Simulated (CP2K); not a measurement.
**NEXAFS of difluoromethane from linear-response TDDFT**

Wanted: line positions and strengths at the C K and F K edges of difluoromethane.

Program: CP2K 2026.2. Level of theory: linear-response TDDFT with core-valence separation, all-electron GAPW. Results are calculated unless marked as measured.

### 1. Set-up

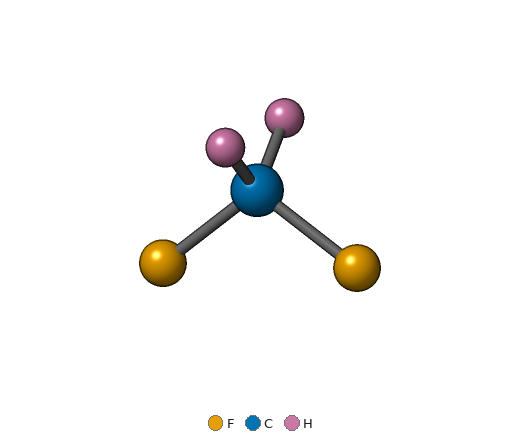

Start, viewed tilted; fluorine orange, carbon blue, hydrogen pink.

Bond lengths: F1–C2 1.354 Å, C2–F3 1.354 Å, C2–H4 1.092 Å, C2–H5 1.092 Å. Angles: F1–C2–F3 107.1°, F1–C2–H4 109.5°, F1–C2–H5 109.5°, F3–C2–H4 109.5°, F3–C2–H5 109.5°, H4–C2–H5 111.5°.

### 2. Geometry

The start structure is a rough guess, built from the bonding pattern.

The input, run.inp:

```
&GLOBAL
  PROJECT mol
  RUN_TYPE GEO_OPT
  PRINT_LEVEL LOW
  PREFERRED_DIAG_LIBRARY SCALAPACK
&END GLOBAL
&MOTION
  &GEO_OPT
    OPTIMIZER BFGS
    MAX_ITER 60
    MAX_FORCE 6.0E-4
    MAX_DR 6.0E-3
    RMS_DR 3.0E-3
  &END GEO_OPT
&END MOTION
&FORCE_EVAL
  &DFT
    BASIS_SET_FILE_NAME BASIS_MOLOPT_UZH
    POTENTIAL_FILE_NAME POTENTIAL_UZH
    CHARGE 0
    &MGRID
      CUTOFF 320
      REL_CUTOFF 40
    &END MGRID
    &SCF
      EPS_SCF 1.0E-6
      MAX_SCF 60
    &END SCF
    &XC
      &XC_FUNCTIONAL PBE
      &END XC_FUNCTIONAL
    &END XC
  &END DFT
  &SUBSYS
    &CELL
      ABC 10 10 10
      PERIODIC XYZ
    &END CELL
    &TOPOLOGY
      &CENTER_COORDINATES
      &END CENTER_COORDINATES
    &END TOPOLOGY
    &COORD
      F    -1.066500   -0.758200   -0.069000
      C    -0.002300    0.075600    0.008300
      F     1.110400   -0.689800   -0.090300
      H    -0.008900    0.587800    0.972500
      H    -0.032700    0.784500   -0.821500
    &END COORD
    &KIND F
      BASIS_SET TZV2P-MOLOPT-PBE-GTH-q7
      POTENTIAL GTH-PBE-q7
    &END KIND
    &KIND C
      BASIS_SET TZV2P-MOLOPT-PBE-GTH-q4
      POTENTIAL GTH-PBE-q4
    &END KIND
    &KIND H
      BASIS_SET TZV2P-MOLOPT-PBE-GTH-q1
      POTENTIAL GTH-PBE-q1
    &END KIND
  &END SUBSYS
&END FORCE_EVAL
```

Command:

```sh
> OMP_NUM_THREADS=2 cp2k.psmp -i run.inp -o run.out
```

Numbers of over 12 decimals in the logs are rounded to 6 here.

What it wrote:

```text
 [... set-up and first SCF ...]
    12 DIIS/Diag.  0.11E-05    0.3     0.00000053       -55.3594075695 -2.69E-11
  *** SCF run converged in    12 steps ***
  Electronic density on regular grids:        -20.0000026808       -0.0000026808
  Core density on regular grids:               19.9999999993       -0.0000000007
  Total charge density on r-space grids:       -0.0000026815
  Total charge density g-space grids:          -0.0000026815
  Overlap energy of the core charge distribution:               6.16343e-07
[...]
Total charge density on r-space grids:       -0.0000071825
  Total charge density g-space grids:          -0.0000071825
  Overlap energy of the core charge distribution:               5.02678e-07
  Self energy of the core charge distribution:               -144.850881
  Core Hamiltonian energy:                                     41.339805
  Hartree energy:                                              59.905924
  Exchange-correlation energy:                                -11.756031
  Total energy:                                               -55.361183
 ENERGY| Total FORCE_EVAL ( QS ) energy [hartree]            -55.361183
```

Elapsed: 68 s, on 2 threads of Arm Neoverse V1, shared host; peak memory 0.57 GiB; 2.1 min of CPU time.

The optimisation converged. Bond lengths (Å): F1–C2 1.380, C2–F3 1.380, C–H 1.099.

### 3. C K edge, PBEh(45%), aug-cc-pVTZ

One atom of each bonding pattern is excited: C2 (bonded to 2 F and 2 H).

The input, run.inp:

```
&GLOBAL
  PROJECT mol
  RUN_TYPE ENERGY
  PRINT_LEVEL LOW
  PREFERRED_DIAG_LIBRARY SCALAPACK
&END GLOBAL
&FORCE_EVAL
  &DFT
    BASIS_SET_FILE_NAME EMSL_BASIS_SETS
    POTENTIAL_FILE_NAME POTENTIAL
    AUTO_BASIS RI_XAS MEDIUM
    CHARGE 0
    &MGRID
      CUTOFF 300
      REL_CUTOFF 50
      NGRIDS 5
    &END MGRID
    &QS
      METHOD GAPW
    &END QS
    &POISSON
      PERIODIC NONE
      PSOLVER WAVELET
    &END POISSON
    &SCF
      SCF_GUESS ATOMIC
      EPS_SCF 1.0E-07
      MAX_SCF 60
    &END SCF
    &XC
      &XC_FUNCTIONAL
        &HYB_GGA_XC_PBEH
          _BETA 0.45
        &END HYB_GGA_XC_PBEH
      &END XC_FUNCTIONAL
      &HF
        FRACTION 0.45
        &MEMORY
          MAX_MEMORY 3000
        &END MEMORY
      &END HF
    &END XC
    &XAS_TDP
      &DONOR_STATES
        DEFINE_EXCITED BY_INDEX
        ATOM_LIST 2
        STATE_TYPES 1s
        N_SEARCH 3
        LOCALIZE
      &END DONOR_STATES
      TAMM_DANCOFF T
      N_EXCITED 30
      GRID C 150 200
      &KERNEL
        RI_REGION 3
        &XC_FUNCTIONAL
          &HYB_GGA_XC_PBEH
            _BETA 0.45
          &END HYB_GGA_XC_PBEH
        &END XC_FUNCTIONAL
        &EXACT_EXCHANGE
          FRACTION 0.45
        &END EXACT_EXCHANGE
      &END KERNEL
    &END XAS_TDP
    &LOCALIZE
    &END LOCALIZE
  &END DFT
  &SUBSYS
    &CELL
      ABC 11 11 11
      PERIODIC NONE
    &END CELL
    &TOPOLOGY
      &CENTER_COORDINATES
      &END CENTER_COORDINATES
    &END TOPOLOGY
    &COORD
      F    -1.087561   -0.766770   -0.062993
      C    -0.003536    0.084496    0.007297
      F     1.144407   -0.677105   -0.069690
      H    -0.020691    0.594701    0.980967
      H    -0.032618    0.764678   -0.855582
    &END COORD
    &KIND F
      BASIS_SET aug-cc-pVTZ
      POTENTIAL ALL
    &END KIND
    &KIND C
      BASIS_SET aug-cc-pVTZ
      POTENTIAL ALL
    &END KIND
    &KIND H
      BASIS_SET aug-cc-pVTZ
      POTENTIAL ALL
    &END KIND
  &END SUBSYS
&END FORCE_EVAL
```

What it wrote:

```text
[banner, memory and clock lines left out]
 [... set-up lines ...]
 [... banner ...]
 TOTAL NUMBERS AND MAXIMUM NUMBERS
  Total number of            - Atomic kinds:                                   3
                             - Atoms:                                          5
                             - Shell sets:                                    57
                             - Shells:                                        60
                             - Primitive Cartesian functions:                 88
                             - Cartesian basis functions:                    215
                             - Spherical basis functions:                    184
  Maximum angular momentum of the orbital basis functions:                     3
 SCF PARAMETERS         Density guess:                                    ATOMIC
                        max_scf:                                              60
                        max_scf_history:                                       0
                        max_diis:                                              4
                        eps_scf:                                        1.00E-07
                        eps_scf_history:                                0.00E+00
                        eps_diis:                                       1.00E-01
                        eps_eigval:                                     1.00E-05
                        level_shift [a.u.]:                             0.000000
                        Mixing method:                           DIRECT_P_MIXING
                        No outer SCF
 Extrapolation method: initial_guess
 Number of electrons:                                                         26
 Number of occupied orbitals:                                                 13
 Number of molecular orbitals:                                                13
 Number of orbital functions:                                                184
 Number of independent orbital functions:                                    184
 SCF WAVEFUNCTION OPTIMIZATION
  Step     Update method      Time    Convergence         Total energy    Change
     1 P_Mix/Diag. 0.40E+00   12.3     0.21954515      -239.1384829632 -2.39E+02
     2 P_Mix/Diag. 0.40E+00    1.9     0.14046175      -238.9565524563  1.82E-01
     3 P_Mix/Diag. 0.40E+00    1.9     0.10274563      -238.8887570845  6.78E-02
     4 P_Mix/Diag. 0.40E+00    1.9     0.07292017      -238.8638714566  2.49E-02
     5 DIIS/Diag.  0.71E-02    1.9     0.06168142      -238.8548224154  9.05E-03
     6 DIIS/Diag.  0.23E-02    1.9     0.00222399      -238.8500360176  4.79E-03
     7 DIIS/Diag.  0.81E-02    1.8     0.00310846      -238.8499459375  9.01E-05
     8 DIIS/Diag.  0.22E-03    1.9     0.00039405      -238.8500454427 -9.95E-05
     9 DIIS/Diag.  0.27E-03    1.9     0.00025906      -238.8500453910  5.17E-08
    10 DIIS/Diag.  0.26E-04    1.9     0.00000352      -238.8500454908 -9.98E-08
    11 DIIS/Diag.  0.16E-04    1.9     0.00000209      -238.8500454910 -2.72E-10
    12 DIIS/Diag.  0.33E-05    1.9     0.00000059      -238.8500454911 -1.07E-10
    13 DIIS/Diag.  0.12E-05    1.9     0.00000024      -238.8500454911 -4.04E-12
    14 DIIS/Diag.  0.14E-06    1.9     0.00000002      -238.8500454911 -1.25E-12
  *** SCF run converged in    14 steps ***
  Electronic density on regular grids:        -19.9183701002        6.0816298998
  Core density on regular grids:               26.0000000000        0.0000000000
  Hard and soft densities (Lebedev):         -114.0216442629     -107.9400141672
  Total Rho_soft + Rho1_hard - Rho1_soft      -26.0000001960
  Total charge density (r-space):              -0.0000001960
  Total Rho_soft + Rho0_soft (g-space):        -0.0000002383
  Overlap energy of the core charge distribution:               1.39067e-06
  Self energy of the core charge distribution:               -241.060474
  Core Hamiltonian energy:                                    -15.794754
  Hartree energy:                                              60.637616
  Exchange-correlation energy:                                 -6.690612
  Hartree-Fock Exchange energy:                               -11.692652
  GAPW| Exc from hard and soft atomic rho1:                    -8.464137
  GAPW| local Eh = 1 center integrals:                        -15.785035
  Total energy:                                              -238.850045
  !===========================================================================!
  !                              XAS TDP                                      !
  !    Starting TDDFPT driven X-rays absorption spectroscopy calculations     !
  !===========================================================================!
  # Create and initialize the XAS_TDP environment
 LOCALIZE| The spread relative to a set of orbitals is computed
 LOCALIZE| Orbitals to be localized: Those with index between          1 and        3
 LOCALIZE| Spread defined by the Berry phase operator
 LOCALIZE| Optimal unitary transformation generated by Jacobi algorithm
  XAS_TDP| Reference calculation: Restricted Closed-Shell Kohn-Sham
  XAS_TDP| Tamm-Dancoff Approximation (TDA): On
  XAS_TDP| Transition Dipole Representation: VELOCITY
  XAS_TDP| EPS_PGF_XAS: 1.0E-05 (= EPS_PGF_ORB)
  XAS_TDP| EPS_FILTER: 1.0E-10
  XAS_TDP| Radial Grid(s) Info: Kind,  na,  nr
                                   C, 150, 200
  XAS_TDP| RI Region's Radius:  3.00 Ang
  XAS_TDP| XC Kernel Functional(s) used for the kernel:
 [... set-up lines ...]
  XAS_TDP| Exact Exchange Kernel: Yes
  EXACT_EXCHANGE| Scale: 0.450
  EXACT_EXCHANGE| Potential : Coulomb
  EXACT_EXCHANGE| EPS_SCREENING: 1.0E-08
  XAS_TDP| Overlap matrix occupation:  1.00
  # Localizing core orbitals for better identification
    Spread Functional     sum_in -w_i ln(|z_in|^2)    sum_in w_i(1-|z_in|^2)
                          sum_in w_i(1-|z_in|^2)/n
    Initial Spread (Berry) :                 1.8318068755        1.7691662426
                                             0.5897220809
    Localization by iterative Jacobi rotation
    Localization  for spin   1 converged in      1 iterations
    Spread Functional     sum_in -w_i ln(|z_in|^2)    sum_in w_i(1-|z_in|^2)
                          sum_in w_i(1-|z_in|^2)/n
    Total Spread (Berry) :                   0.1821033408        0.1819026947
                                             0.0606342316
  # Diagonalize localized MOs wrt the KS matrix in the subspace of each excited
    atom for better donor state identification.
  # Assign the relevant subset of the    3  lowest energy MOs to excited atoms
                    Associated    Associated        Distance to   MO spread (Ang^2)
  Spin  MO index    atom index     atom kind    MO center (Ang)   -w_i ln(|z_ij|^2)
     1         3             2             C          1.899E-04           2.756E-02
  # Integrating the xc kernel on the atomic grids ...
      Excited atom, natoms in RI_REGION:
                 2                    5
  # Computing the RI 3-center Coulomb integrals ...
  # Computing the RI 3-center Exchange integrals for batch    1(/   1) of 1 atoms of kind: C
  # Start of calculations for donor state of type 1s for atom   2 of kind C
    The following localized MO(s) have been associated with the donor state(s)
    based on the overlap with the components of a minimal STO basis:
                                             Spin   MO index     overlap(sum)
                                                1          3          1.00335
    The next best overlap for spin 1 is 0.00000 for MO with index    1
    Mulliken population analysis retricted to the associated MO(s) yields:
                                                  Spin  MO index     charge
                                                     1         3      1.004
    Calculations done:
    First singlet XAS excitation energy (eV):                286.915494
  !===========================================================================!
  !     End of TDDFPT driven X-rays absorption spectroscopy calculations      !
  !===========================================================================!
 ENERGY| Total FORCE_EVAL ( QS ) energy [hartree]           -238.850045
```

It took 44 s on 2 threads; peak memory 1.9 GiB.

184 basis functions. The leading line of an atom is its first one with 35 % of the strongest within 2.5 eV of its lowest line over the strength cut. The first lines with a strength over 0.0015, states within 0.01 eV together:

| atom | energy (eV) | states | strength, one atom |
| --- | --- | --- | --- |
| C2 (bonded to 2 F and 2 H) | 286.92 | 1 | 0.0664 |
|  | 287.33 | 1 | 0.0503 |
|  | 288.39 | 1 | 0.0042 |
|  | 288.47 | 1 | 0.0348 |
|  | 290.14 | 1 | 0.0132 |
|  | 290.23 | 1 | 0.0158 |
|  | 290.73 | 1 | 0.0187 |

On this uncorrected scale the thresholds (GW2X ionisation energy less its shift, from the run below) lie at C2 290.4 eV; lines above them are discretised continuum.

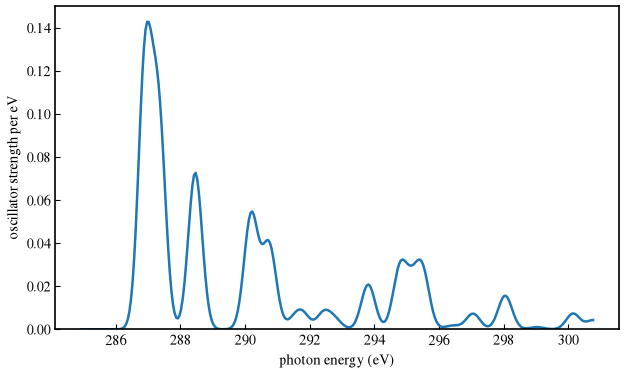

The C K spectrum of all atoms, Gaussian full width 0.5 eV.

### 4. GW2X correction, C K edge

Changed: GW2X switched on. The orbitals of the earlier run with this functional and basis are copied in, so most of the SCF is skipped.

Changes to run.inp since step 3:

```diff
@@ -25,3 +25,3 @@
     &SCF
-      SCF_GUESS ATOMIC
+      SCF_GUESS RESTART
       EPS_SCF 1.0E-07
@@ -64,2 +64,4 @@
       &END KERNEL
+      &GW2X
+      &END GW2X
     &END XAS_TDP
```

What it wrote:

```text
 [... SCF ...]
 Total energy:                                              -238.850045
 [...]
  # Start of calculations for donor state of type 1s for atom   2 of kind C
    The following localized MO(s) have been associated with the donor state(s)
    based on the overlap with the components of a minimal STO basis:
                                             Spin   MO index     overlap(sum)
                                                1          3          1.00335
    The next best overlap for spin 1 is 0.00000 for MO with index    1
    Mulliken population analysis retricted to the associated MO(s) yields:
                                                  Spin  MO index     charge
                                                     1         3      1.004
    - GW2X correction for donor MO with spin  1 and MO index    3:
                             iteration                convergence (eV)
                                     1                       11.193252
                                     2                        1.631989
                                     3                        0.020160
                                     4                       -0.000003
      Final GW2X shift for this donor MO (eV):   6.215260
    Calculations done:
    First singlet XAS excitation energy (eV):                293.130756
    Ionization potentials for XPS (GW2X):                    296.570738
  !===========================================================================!
  !     End of TDDFPT driven X-rays absorption spectroscopy calculations      !
  !===========================================================================!
 ENERGY| Total FORCE_EVAL ( QS ) energy [hartree]           -237.986316
```

Run time: 21 s. Hardware: 2 threads; peak memory 2 GiB.

The closing ENERGY line (-237.986 Ha) differs from the SCF total energy (-238.850 Ha); it is printed after the GW2X step and isn't used here.

Against PBEh(45%) in aug-cc-pVTZ, the leading line moves by +6.21 eV, to 293.13 eV.

| atom | GW2X shift (eV) | core ionisation energy (eV) | leading line (eV) | term value (eV) |
| --- | --- | --- | --- | --- |
| C2 | 6.22 | 296.57 | 293.13 | 3.44 |

### 5. F K edge, PBEh(45%), aug-cc-pVTZ

One atom of each bonding pattern is excited: F1 (bonded to C), counted 2 times.

Changes to run.inp since step 4:

```diff
@@ -45,3 +45,3 @@
         DEFINE_EXCITED BY_INDEX
-        ATOM_LIST 2
+        ATOM_LIST 1
         STATE_TYPES 1s
@@ -52,3 +52,3 @@
       N_EXCITED 30
-      GRID C 150 200
+      GRID F 150 200
       &KERNEL
@@ -64,4 +64,2 @@
       &END KERNEL
-      &GW2X
-      &END GW2X
     &END XAS_TDP
```

What it wrote:

```text
 [... SCF ...]
 Total energy:                                              -238.850045
 [...]
  # Start of calculations for donor state of type 1s for atom   1 of kind F
    The following localized MO(s) have been associated with the donor state(s)
    based on the overlap with the components of a minimal STO basis:
                                             Spin   MO index     overlap(sum)
                                                1          2          0.99899
    The next best overlap for spin 1 is 0.00000 for MO with index    1
    Mulliken population analysis retricted to the associated MO(s) yields:
                                                  Spin  MO index     charge
                                                     1         2      0.999
    Calculations done:
    First singlet XAS excitation energy (eV):                683.045776
  !===========================================================================!
  !     End of TDDFPT driven X-rays absorption spectroscopy calculations      !
  !===========================================================================!
 ENERGY| Total FORCE_EVAL ( QS ) energy [hartree]           -238.850045
```

The job ended after 19 s (2 threads; peak memory 1.8 GiB; 33 s of CPU time).

184 basis functions. The leading line of an atom is its first one with 35 % of the strongest within 2.5 eV of its lowest line over the strength cut. The first lines with a strength over 0.0015, states within 0.01 eV together:

| atom | energy (eV) | states | strength, one atom |
| --- | --- | --- | --- |
| F1 (bonded to C), 2 alike | 683.05 | 1 | 0.0300 |
|  | 683.93 | 1 | 0.0031 |
|  | 684.47 | 1 | 0.0076 |
|  | 685.41 | 1 | 0.0113 |
|  | 686.56 | 1 | 0.0052 |
|  | 687.28 | 1 | 0.0055 |
|  | 687.73 | 1 | 0.0058 |

On this uncorrected scale the thresholds (GW2X ionisation energy less its shift, from the run below) lie at F1 685.8 eV; lines above them are discretised continuum.

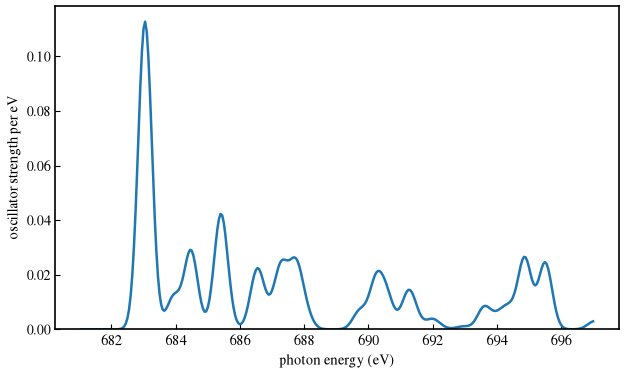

The F K spectrum of all atoms, Gaussian full width 0.5 eV.

### 6. GW2X correction, F K edge

Changed: GW2X switched on. The orbitals of the earlier run with this functional and basis are copied in, so most of the SCF is skipped.

Changes to run.inp since step 5:

```diff
@@ -64,2 +64,4 @@
       &END KERNEL
+      &GW2X
+      &END GW2X
     &END XAS_TDP
```

What it wrote:

```text
 [... SCF ...]
 Total energy:                                              -238.850045
 [...]
  # Start of calculations for donor state of type 1s for atom   1 of kind F
    The following localized MO(s) have been associated with the donor state(s)
    based on the overlap with the components of a minimal STO basis:
                                             Spin   MO index     overlap(sum)
                                                1          2          0.99899
[...]
4                        0.000027
      Final GW2X shift for this donor MO (eV):   4.461184
    Calculations done:
    First singlet XAS excitation energy (eV):                687.506961
    Ionization potentials for XPS (GW2X):                    690.213724
  !===========================================================================!
  !     End of TDDFPT driven X-rays absorption spectroscopy calculations      !
  !===========================================================================!
 ENERGY| Total FORCE_EVAL ( QS ) energy [hartree]           -237.986316
```

The job ended after 21 s (2 threads; peak memory 2 GiB).

The closing ENERGY line (-237.986 Ha) differs from the SCF total energy (-238.850 Ha); it is printed after the GW2X step and isn't used here.

Against PBEh(45%) in aug-cc-pVTZ, the leading line moves by +4.46 eV, to 687.51 eV.

| atom | GW2X shift (eV) | core ionisation energy (eV) | leading line (eV) | term value (eV) |
| --- | --- | --- | --- | --- |
| F1 | 4.46 | 690.21 | 687.51 | 2.70 |

[end of part 1 of 2]

[Banner, clock and machine lines of the logs are left out without a mark of their own.]

[Logs are printed without paths, hosts, clocks, repeated set-up lines and the standing remarks that a program may print on its own settings, such as how far it seeks lower states.]

[Hosts, paths, dates, database ids (printed as entryN), source tags and the programs' standing remarks are cut or masked in the printed files.]
